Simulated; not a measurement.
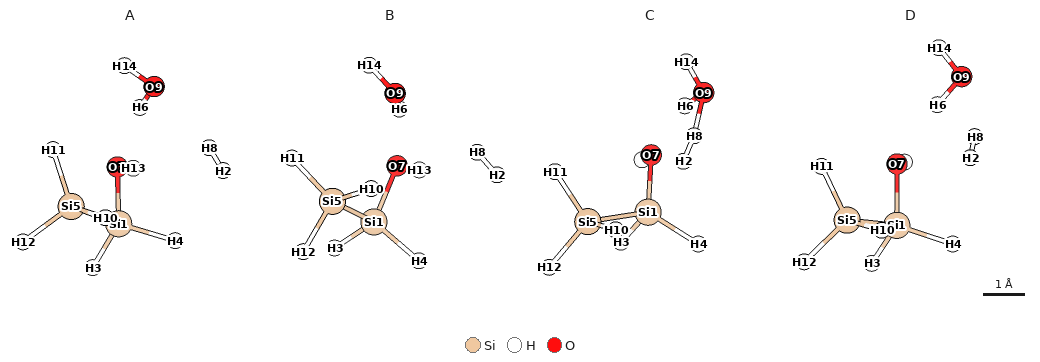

4 geometries from one relaxation of Si₂H₁₀O₂ (started from a transition state, displaced along its imaginary mode), in shuffled order. The picture is a ball-and-stick view, seen from a free direction.

These are results of an electronic-structure code, RKS PBE0-D4/def2-TZVP, not measurements. (force threshold 0.005 eV/Å; at most 200 steps)

Question: Order the frames from highest to lowest energy.

Answer: C, D, A, B. They are steps 0, 9, 29, 63, at +3.081 eV, +0.088 eV, +0.050 eV relative to the last. The largest move after the best rigid fit is that of H2, 1.88 Å. By element the largest moves are H 1.88 Å, O 1.44 Å, Si 0.60 Å. Some distances before and after: Si1–H2 2.021 → 3.844 Å, H8–O9 1.385 → 2.586 Å, H6–O9 0.778 → 0.968 Å, Si1–Si5 2.375 → 2.340 Å. Among the angles between lasting bonds that change: H3–Si1–O7 93.3° → 109.2°, Si5–Si1–O7 121.4° → 109.8°, H4–Si1–O7 119.5° → 109.7°. Among other motions, groups turn about Si1–O7 by about 60°. The energy falls by 3.081 eV in 59 accepted moves (63 points after the start). Largest force component: 17 eV/Å at the start, 0.0029 eV/Å at the end. The line search rejected the trial steps at points 17, 37, 53, 55 of the run, counted from 0.

A run of the PBE0-D4/def2-TZVP calculation behind this (14 atoms in its input) took 1.7 min of wall time on 8 threads of Arm Neoverse V1. The command was `dft run in.yaml --threads 8 --pin off --events-out ev --progress --plain --max-ram 19148MiB`. The host was shared, and the program was a development build.
